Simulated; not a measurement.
**Spin valve Cu(111) / 4 Ni(111) / 4 Cu(111) / 4 Ni(111) / Cu(111) and its spacer series**

How do magnetoresistance and coupling change with the spacer in Cu(111) / 4 Ni(111) / 4 Cu(111) / 4 Ni(111) / Cu(111)?

Main program and level: unnamed code; plane-wave DFT, PBE, PAW files, collinear spin; ballistic transport by layer matching (Landauer), zero bias; PAW set soft_1.

**1. Starting point**

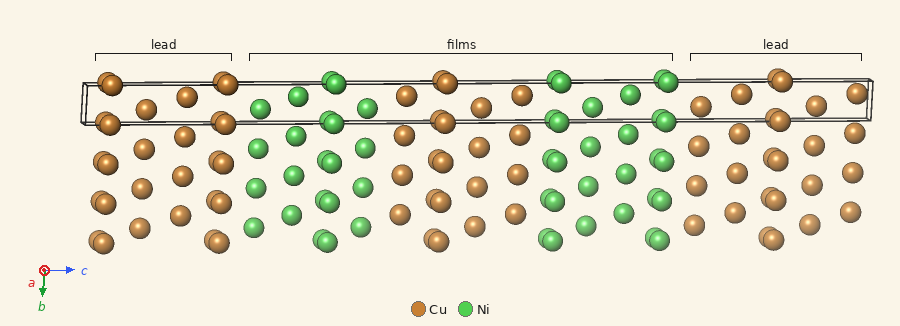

The starting structure, seen from the side, with the c axis across the page (copper orange, nickel green). 1×4×1 cells are drawn. Some periodic images of atoms are drawn too.

The cell holds 21 atoms: 13 Cu and 8 Ni. Cell: a = 2.556 Å, b = 2.556 Å, c = 42.600 Å, α = 90.0°, β = 90.0°, γ = 120.0°. It derives from Cu and Ni. Regions: lead, 9 atoms (9 Cu); films, 12 atoms (8 Ni and 4 Cu). The structure is stacked along c, and the current runs across the ab planes.

**2. Parallel, 4-layer spacer**

Two magnetic films with parallel starting moments sit in the lead. A narrow smearing and a dense mesh are used since the coupling energy is a small difference of large numbers. Energies from -0.27 to 0.27 eV in steps of 0.036 eV cover the slope of the Fermi function at 300 K, so the program can form a conductance.

The input, input.yaml:

```yaml
crystal:
  lattice:
    - [2.5561627297, 0.0, 0.0]
    - [-1.2780813649, 2.2137018601, 0.0]
    - [0.0, 0.0, 42.6001297654]
  atoms:
    - { symbol: Cu, position: [0.0, 0.0, 0.0244963823] }
    - { symbol: Cu, position: [0.3333333333, 0.6666666667, 0.0734891469] }
    - { symbol: Cu, position: [0.6666666667, 0.3333333333, 0.1224819115] }
    - { symbol: Cu, position: [0.0, 0.0, 0.1714746761] }
    - { symbol: Ni, position: [0.3333333333, 0.6666666667, 0.2186644371], spin: 1.0 }
    - { symbol: Ni, position: [0.6666666667, 0.3333333333, 0.2640511947], spin: 1.0 }
    - { symbol: Ni, position: [0.0, 0.0, 0.3094379522], spin: 1.0 }
    - { symbol: Ni, position: [0.3333333333, 0.6666666667, 0.3548247098], spin: 1.0 }
    - { symbol: Cu, position: [0.6666666667, 0.3333333333, 0.4020144708] }
    - { symbol: Cu, position: [0.0, 0.0, 0.4510072354] }
    - { symbol: Cu, position: [0.3333333333, 0.6666666667, 0.5] }
    - { symbol: Cu, position: [0.6666666667, 0.3333333333, 0.5489927646] }
    - { symbol: Ni, position: [0.0, 0.0, 0.5961825257], spin: 1.0 }
    - { symbol: Ni, position: [0.3333333333, 0.6666666667, 0.6415692832], spin: 1.0 }
    - { symbol: Ni, position: [0.6666666667, 0.3333333333, 0.6869560407], spin: 1.0 }
    - { symbol: Ni, position: [0.0, 0.0, 0.7323427983], spin: 1.0 }
    - { symbol: Cu, position: [0.3333333333, 0.6666666667, 0.7795325593] }
    - { symbol: Cu, position: [0.6666666667, 0.3333333333, 0.8285253239] }
    - { symbol: Cu, position: [0.0, 0.0, 0.8775180885] }
    - { symbol: Cu, position: [0.3333333333, 0.6666666667, 0.9265108531] }
    - { symbol: Cu, position: [0.6666666667, 0.3333333333, 0.9755036177] }
magnetization:
  spin_polarized: true
kpoints:
  mp_grid: { grid: [19, 19, 1] }
hamiltonian:
  xc: pbe
  pseudopotentials: { kind: paw, paw: { folder: soft_1 } }
scf:
  occupations: { method: fermi_dirac, width: 0.05 }
output:
  transmission:
    leads: [[0, 1]]
    kmesh: [28, 28]
    e_range: [-0.27, 0.27]
    de: 0.036
  write_potential: true
  write_density: true
  volumetric_format: npy
```

On the command line:

```
dft run input.yaml --threads 8 --pin off --max-ram 15360MiB --backend cpu --events-out ev --progress --plain --runs-dir out
```

Numbers of over 12 decimals in the logs are rounded to 6 here.

Log:

```text
Engine: dft, x86_64-unknown-linux-gnu
Pseudopotentials: kind: paw
Pseudopotential: Cu, paw, valence charge 19, recommended cutoff 420 eV (normal), soft_1/Cu.paw
Pseudopotential: Ni, paw, valence charge 18, recommended cutoff 420 eV (normal), soft_1/Ni.paw
Functional definition: PBE
  parameter kappa = 0.804
  parameter beta = 0.066725
  exchange = pbe_x(kappa = kappa, mu = beta*pi^2/3)
  correlation = pbe_c(beta = beta)
Crystal: 21 atoms, lattice volume = 241.056 Å³
Basis set: ecut = 420 eV, 4781 PW (Γ)
Bands: 240, of which v1, the nominal top of the filled ones, is band 196 counted from 1 (195 counted from 0)
Symmetry: 12 space group operations
Space group: P-3m1 (ITA 164), of the structure as read, at distance tolerance 6.2e-5 Å
Magnetic group: BNS 164.85 (UNI 1315), of the structure as read, at distance tolerance 6.2e-5 Å
k-points: 40 of 361
Non-local potential: Cu, projectors of the file, l = 0: 3, l = 1: 2, l = 2: 3, l = 3: 1
Non-local potential: Ni, projectors of the file, l = 0: 3, l = 1: 2, l = 2: 3, l = 3: 1
PAW form: soft (Blöchl's): semilocal exchange-correlation on the pseudo side does not see the compensation charge
PAW one-centre angular grid: Cu, 590 points (default); XC on 64 Gauss nodes
PAW one-centre angular grid: Ni, 590 points (default); XC on 64 Gauss nodes
Initial density: superposition of atomic densities (chi_scale 0.1, normalization cell)
Starting moments: Σ|m| = 8 μB on 8 of 21 sites
Initial wavefunctions: pseudopotential atomic-orbital guess
Functional: x = pbe(κ = 0.804, μ = 0.219515), c = pbe(β = 0.066725)
SCF iter   1: F=—  HF=-132849.439764 eV  |F-HF|=—  |Δ(HF+E_count)|=         —  Δρ=2.04e-1 (↑1.76e-1 ↓2.04e-1)  dr2=1.32e3  dr2_m=1.27e1  M=0.838 μB ∫|m|=1.065 μB  β_m=0.30  ethr=3.10e-3  ⟨swp⟩=5.0  Hψ=61565  notcnv=0  defer=394
Mixer restart at iter 1: flushing history
preconditioner: auto → Kerker (q_TF=auto, 2.957 Å⁻¹)  [metal: Δε(μ)=0.005 eV  Ē_g=9.160 eV  σ=0.050 eV  W_gap=0.03  n_scr=106 (ndim 8)  ℏωp=35.7 eV  f_vac=0.000  D(μ)=32.77/eV (n_scr^D=450)]
spin=Collinear: Kerker preconditioning applied to the charge; magnetization (m = ρ↑ − ρ↓) channel mixes plain (no charge-response kernel on spin).
SCF iter   2: F=—  HF=-132849.869310 eV  |F-HF|=—  |Δ(HF+E_count)|=   4.30e-1  Δρ=4.11e-2 (↑4.11e-2 ↓2.96e-2)  dr2=8.19e1  dr2_m=5.87e-1  M=3.783 μB ∫|m|=4.194 μB  β_m=0.30  ethr=3.10e-3  ⟨swp⟩=3.8  Hψ=42522  notcnv=0  defer=2380
SCF iter   3: F=—  HF=-132845.091584 eV  |F-HF|=—  |Δ(HF+E_count)|=    4.78e0  Δρ=6.93e-2 (↑4.13e-2 ↓6.93e-2)  dr2=3.41e2  dr2_m=2.77e0  M=1.800 μB ∫|m|=2.118 μB  β_m=0.21  ethr=3.10e-3  ⟨swp⟩=2.0  Hψ=30023  notcnv=0  defer=2459  recentre
SCF iter   4: F=—  HF=-132846.015817 eV  |F-HF|=—  |Δ(HF+E_count)|=   9.24e-1  Δρ=2.54e-2 (↑1.65e-2 ↓2.54e-2)  dr2=1.54e2  dr2_m=4.67e-1  M=2.411 μB ∫|m|=2.797 μB  β_m=0.28  ethr=3.10e-3  ⟨swp⟩=2.0  Hψ=22468  notcnv=0  defer=2480
SCF iter   5: F=—  HF=-132845.459085 eV  |F-HF|=—  |Δ(HF+E_count)|=   5.57e-1  Δρ=1.48e-2 (↑1.09e-2 ↓1.48e-2)  dr2=9.68e1  dr2_m=5.71e-2  M=2.385 μB ∫|m|=2.794 μB  β_m=0.27  ethr=3.10e-3  ⟨swp⟩=2.0  Hψ=22777  notcnv=0  defer=2490
SCF iter   6: F=—  HF=-132845.154035 eV  |F-HF|=—  |Δ(HF+E_count)|=   3.05e-1  Δρ=1.39e-2 (↑9.39e-3 ↓1.39e-2)  dr2=1.11e1  dr2_m=1.29e-1  M=3.707 μB ∫|m|=4.245 μB  β_m=0.27  ethr=3.10e-3  ⟨swp⟩=2.0  Hψ=20116  notcnv=0  defer=2490
SCF iter   7: F=—  HF=-132845.009721 eV  |F-HF|=—  |Δ(HF+E_count)|=   1.44e-1  Δρ=1.09e-2 (↑6.60e-3 ↓1.09e-2)  dr2=3.62e0  dr2_m=1.11e-1  M=4.025 μB ∫|m|=4.624 μB  β_m=0.43  ethr=2.85e-3  ⟨swp⟩=2.0  Hψ=22662  notcnv=0  defer=2473
SCF iter   8: F=—  HF=-132844.939185 eV  |F-HF|=—  |Δ(HF+E_count)|=   7.05e-2  Δρ=5.28e-3 (↑3.28e-3 ↓5.28e-3)  dr2=8.58e-2  dr2_m=8.98e-3  M=4.375 μB ∫|m|=5.152 μB  β_m=0.42  ethr=9.25e-4  ⟨swp⟩=2.0  Hψ=19969  notcnv=0  defer=2478
SCF iter   9: F=—  HF=-132844.934518 eV  |F-HF|=—  |Δ(HF+E_count)|=   4.67e-3  Δρ=2.97e-3 (↑2.97e-3 ↓2.31e-3)  dr2=9.93e-2  dr2_m=2.08e-3  M=4.287 μB ∫|m|=5.057 μB  β_m=0.40  ethr=2.19e-5  ⟨swp⟩=2.0  Hψ=33280  notcnv=0  defer=2474
[...]
SCF iter  19: F=—  HF=-132844.933682 eV  |F-HF|=—  |Δ(HF+E_count)|=   6.66e-9  Δρ=2.73e-5 (↑1.49e-5 ↓2.73e-5)  dr2=1.06e-5  dr2_m=2.05e-7  M=4.381 μB ∫|m|=5.179 μB  β_m=0.39  ethr=5.29e-9  ⟨swp⟩=1.0  Hψ=19200  notcnv=0  defer=2465
SCF iter  20: F=—  HF=-132844.933682 eV  |F-HF|=—  |Δ(HF+E_count)|=   8.87e-8  Δρ=8.20e-6 (↑6.39e-6 ↓8.20e-6)  dr2=2.06e-6  dr2_m=8.72e-9  M=4.381 μB ∫|m|=5.179 μB  β_m=0.51  ethr=2.72e-9  ⟨swp⟩=1.1  Hψ=19219  notcnv=0  defer=2465
SCF iter  21: F=—  HF=-132844.933682 eV  |F-HF|=—  |Δ(HF+E_count)|=   2.41e-8  Δρ=1.24e-5 (↑6.90e-6 ↓1.24e-5)  dr2=2.12e-6  dr2_m=5.19e-8  M=4.381 μB ∫|m|=5.179 μB  β_m=0.45  ethr=5.28e-10  ⟨swp⟩=1.9  Hψ=20615  notcnv=0  defer=2465
SCF iter  22: F=—  HF=-132844.933682 eV  |F-HF|=—  |Δ(HF+E_count)|=   7.19e-8  Δρ=6.18e-6 (↑4.15e-6 ↓6.18e-6)  dr2=5.28e-7  dr2_m=1.52e-8  M=4.381 μB ∫|m|=5.179 μB  β_m=0.37  ethr=5.28e-10  ⟨swp⟩=1.1  Hψ=19207  notcnv=0  defer=2465
SCF iter  23: F=—  HF=-132844.933682 eV  |F-HF|=—  |Δ(HF+E_count)|=   3.43e-8  Δρ=3.67e-6 (↑1.53e-6 ↓3.67e-6)  dr2=1.72e-7  dr2_m=8.28e-9  M=4.381 μB ∫|m|=5.179 μB  β_m=0.62  ethr=1.35e-10  ⟨swp⟩=1.3  Hψ=19293  notcnv=0  defer=2465
SCF iter  24: F=—  HF=-132844.933682 eV  |F-HF|=—  |Δ(HF+E_count)|=   9.43e-9  Δρ=3.86e-6 (↑3.24e-6 ↓3.86e-6)  dr2=2.18e-7  dr2_m=2.20e-9  M=4.381 μB ∫|m|=5.179 μB  β_m=0.48  ethr=4.39e-11  ⟨swp⟩=2.0  Hψ=25976  notcnv=0  defer=2465
SCF iter  25: F=—  HF=-132844.933682 eV  |F-HF|=—  |Δ(HF+E_count)|=   8.61e-9  Δρ=2.36e-6 (↑1.93e-6 ↓2.36e-6)  dr2=1.77e-7  dr2_m=5.03e-10  M=4.381 μB ∫|m|=5.179 μB  β_m=0.39  ethr=4.39e-11  ⟨swp⟩=2.0  Hψ=25204  notcnv=0  defer=2465
SCF iter  26: F=—  HF=-132844.933682 eV  |F-HF|=—  |Δ(HF+E_count)|=  2.04e-10  Δρ=4.76e-6 (↑1.48e-6 ↓4.76e-6)  dr2=1.98e-7  dr2_m=6.36e-9  M=4.381 μB ∫|m|=5.179 μB  β_m=0.46  ethr=4.39e-11  ⟨swp⟩=1.0  Hψ=19200  notcnv=0  defer=2465
SCF iter  27: F=—  HF=-132844.933682 eV  |F-HF|=—  |Δ(HF+E_count)|=   1.80e-9  Δρ=2.07e-6 (↑7.43e-7 ↓2.07e-6)  dr2=1.07e-7  dr2_m=1.12e-9  M=4.381 μB ∫|m|=5.179 μB  β_m=0.47  ethr=4.39e-11  ⟨swp⟩=1.0  Hψ=19200  notcnv=0  defer=2465
SCF iter  28: F=-132844.933682 eV  HF=-132844.933682 eV  |F-HF|=2.50e-8  |Δ(HF+E_count)|=   1.02e-9  Δρ=8.92e-7 (↑4.07e-7 ↓8.92e-7)  dr2=2.53e-8  dr2_m=1.97e-10  M=4.381 μB ∫|m|=5.179 μB  ethr=2.56e-11  ⟨swp⟩=9.3  Hψ=66571  notcnv=0
SCF 1 converged in 28 iterations: F = -132844.933682 eV  dr2 = 2.53e-8
  greatest PAW one-centre occupation: 1.001 electrons in one spin orbital (limit 2), on the Ni atom at site 14 (counted from 0), in its partial waves of l = 1
transmission: 944 of 9440 steps passed
transmission: 1888 of 9440 steps passed
[...]
transmission: 9440 of 9440 steps passed
SCF converged after 28 iterations
Magnetization: 4.3811 μB (197.6906 up, 193.3094 down)
Absolute magnetization: 5.1991 μB (∫|ρ↑−ρ↓|, with the PAW one-centre terms)
Spin contamination: 0.1750 ħ² per cell (⟨S²⟩ above its minimum at these occupations)
Per-site moments (μB) at R_I (Å): [(0.000823271, 1.054417), (-0.00163835, 1.054417), (-0.0028793, 1.054417), (-0.00228821, 1.028710), (0.501061, 1.003346), (0.686563, 1.003346), (0.685731, 1.003346), (0.490345, 1.003346), (-0.00491253, 1.028710), (-0.00672787, 1.054417), (-0.00672787, 1.054417), (-0.00491253, 1.028710), (0.490345, 1.003346), (0.685731, 1.003346), (0.686563, 1.003346), (0.501061, 1.003346), (-0.00228821, 1.028710), (-0.0028793, 1.054417), (-0.00163835, 1.054417), (0.000823271, 1.054417), (-0.000375535, 1.054417)]
Free energy (F): -132844.933682 eV
Harris-Foulkes:  -132844.933682 eV  (|F-HF|=2.50e-8)
Internal energy: -132844.790259 eV  (E = F + TS)
E sigma→0 (E₀):  -132844.861971 eV
Entropy (-TS):   -0.143423 eV (-6.830 meV/atom)
Fermi energy:    16.865378 eV
--- Per-component energies (eV) ---
  E_band       = -7098.162287
  E_kinetic    = 6117.676127
  E_local      = -80702.441243  (includes V_loc(G=0)·N_el)
  E_nonlocal   = 10625.241400
  E_hartree    = 36802.643657
  E_xc         = -1799.807171
  E_vxc        = -2323.089876  (∫ρ·V_xc dr)
  E_paw        = -36843.850872  (= ΣΔE_a)
  E_vpaw       = -14420.861200  (= ΣTr[D̂ρ^β])
  E_aug_tail   = 0.019504  (compensation charges beyond the density's cutoff)
  E_ewald      = -67044.271659
  E_smearing   = -0.143423  (= −TS)
  E_closure    = -0.000000  (closes the sum)
  Σ components = -132844.933682   (vs F -132844.933682, Δ=0.00e0)
--- Band table (eV; the first three rows and the last of 80) ---
  k-point 0 ↑: bands = [... 192 lower, 15.6333, 15.6333, 15.6334, 15.6334, 15.6699, 15.6699, 15.6703, 15.6703, ... 40 higher]
  k-point 1 ↑: bands = [... 192 lower, 15.5897, 15.6086, 15.6424, 15.6716, 15.7147, 15.7149, 15.7584, 15.7971, ... 40 higher]
  k-point 2 ↑: bands = [... 192 lower, 15.5540, 15.5753, 15.6065, 15.7640, 15.7643, 15.7723, 15.8285, 16.0411, ... 40 higher]
  k-point 39 ↓: bands = [... 192 lower, 19.6422, 19.9762, 19.9874, 20.3044, 20.4854, 20.4977, 20.6107, 20.6319, ... 40 higher]
--- Transmission ---
  basis      : 55 plane waves across, 59 finite elements along
  points     : 80, standing for a mesh of 28 x 28
  filling    : by the input's occupations and mesh, since the crystals that have channels conduct as metals do. If one of these is a semiconductor, that mesh has misplaced its level
  energies   : 16 from -0.270000 to 0.270000 eV about the Fermi level, 0.036000 eV apart; the leads are filled to 0.000000 eV, and channels, transmission and decay are at 0.018000 eV
  crystal 0  : Cu1, at the sites [0, 1], period 2.0871 Å, over 18.78 Å; its Hamiltonian steps by up to 9.7 meV
    offset         : up to 0.0000 Å between an atom of the period and one for which it stands
    filled         : 23.7 meV over the level at which it is neutral
    channels       : 7.844388e-1 up, 7.844388e-1 down
    conductance    : 1.0792e15 S/m² at 300 K; may be off by some 0.0 % by where its bands' edges are placed, 3.5 % from the k-mesh, 0.3 % from the distance to neutral
    slowest decay  : 0.0479 /Å at (0.0714, 0.0357)
  junction   : crystal 0 to crystal 0, -0.70 to 39.82 Å
    transmission   : 5.858543e-1 up, 5.299694e-1 down
    conductance    : 7.7677e14 S/m² at 300 K (8.0522e14 on every other point, 7.7854e14 on every other energy)
    error estimate : 0.2 % from the energy spacing and 0.3 % from band edges of the leads and from resonances (wavevectors taken as independent; lower de), 3.2 % from the k-mesh, 6.5 % from the steps of its leads' Hamiltonians or their offsets (lay more layers), 0.2 % from the distance to neutral
    resistance     : 3.5832e-4 Ω µm² beyond half of each lead's own
```

The job ended after 4.1 min (8 threads of Intel Xeon at 2.70GHz, shared host; peak memory 4.6 GiB).

Numbers from this step:

* free energy: -132844.9337 eV
* energy at zero smearing: -132844.8620 eV
* Fermi energy: 16.87 eV
* magnetization: 4.381 μB
* absolute magnetization: 5.199 μB
* cell area: 5.659 Å²
* step of the lead's potential: 9.7 meV
* ballistic conductance of the lead: 1.08e15 S/m²
* estimated errors of the lead's conductance: 0, 3.5, 0.3 % (band edges, k-mesh, distance from neutral)
* lead conductance per cell: 0.7882 G₀
* conductance of the junction: 7.77e14 S/m²
* junction conductance per cell: 0.5673 G₀
* estimated errors of the junction's conductance: 0.2, 0.3, 3.2, 6.5, 0.2 % (energy step, band edges, k-mesh, leads' steps, distance from neutral)
* area resistance that the stack adds (contact term taken off, spin by spin): 0.3583 fΩ m²

Per spin. Transmission, zone mean against energy, zero at the Fermi level:

| energy (eV) | T up | T down |
| --- | --- | --- |
| -0.270 | 0.511 | 0.460 |
| -0.234 | 0.520 | 0.495 |
| -0.198 | 0.544 | 0.498 |
| -0.162 | 0.558 | 0.507 |
| -0.126 | 0.580 | 0.454 |
| -0.090 | 0.576 | 0.514 |
| -0.054 | 0.578 | 0.611 |
| -0.018 | 0.577 | 0.545 |
| 0.018 | 0.586 | 0.530 |
| 0.054 | 0.588 | 0.545 |
| 0.090 | 0.590 | 0.501 |
| 0.126 | 0.594 | 0.506 |
| 0.162 | 0.599 | 0.472 |
| 0.198 | 0.608 | 0.496 |
| 0.234 | 0.620 | 0.490 |
| 0.270 | 0.642 | 0.468 |

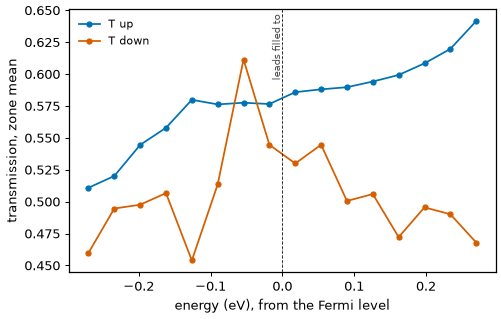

Transmission, zone mean against energy.

Per spin. Open channels, zone mean, lead up = lead down against energy, zero at the Fermi level:

| energy (eV) | open channels, zone mean, lead up = lead down |
| --- | --- |
| -0.270 | 0.784 |
| -0.234 | 0.784 |
| -0.198 | 0.784 |
| -0.162 | 0.784 |
| -0.126 | 0.800 |
| -0.090 | 0.800 |
| -0.054 | 0.800 |
| -0.018 | 0.784 |
| 0.018 | 0.784 |
| 0.054 | 0.784 |
| 0.090 | 0.800 |
| 0.126 | 0.800 |
| 0.162 | 0.792 |
| 0.198 | 0.807 |
| 0.234 | 0.838 |
| 0.270 | 0.838 |

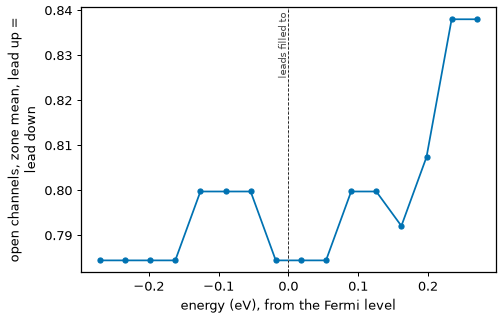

Open channels, zone mean, lead up = lead down, plotted against energy.

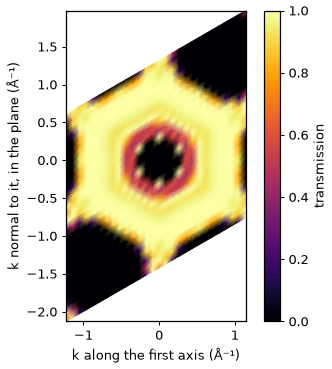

Transmission over k1 and k2. At -0.0180 eV from the Fermi level (the log's summary may quote the solved energy on the other side of it), spin up.

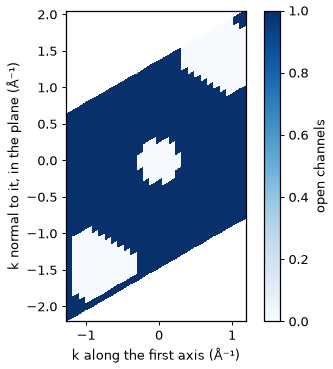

Open channels over k1 and k2. At -0.0180 eV from the Fermi level (the log's summary may quote the solved energy on the other side of it), spin up.

The lead's potential steps by 9.7 meV from period to period, small in itself. The program estimates the junction's conductance to 3.2 % from the k-mesh, 0.2 % from the leads' distance from neutral and 6.5 % from their steps.

By hand: 1/G − 1/G_lead = 1/0.7768 − 1/1.079 = 0.361 fΩ m² with G in 10¹⁵ S/m².

(Part 1 of 3 ends here.)

[Logs are printed without paths, hosts, clocks, repeated set-up lines and the standing remarks that a program may print on its own settings, such as how far it seeks lower states.]

[Hosts, paths, dates, database ids (printed as entryN), source tags and the programs' standing remarks are cut or masked in the printed files.]
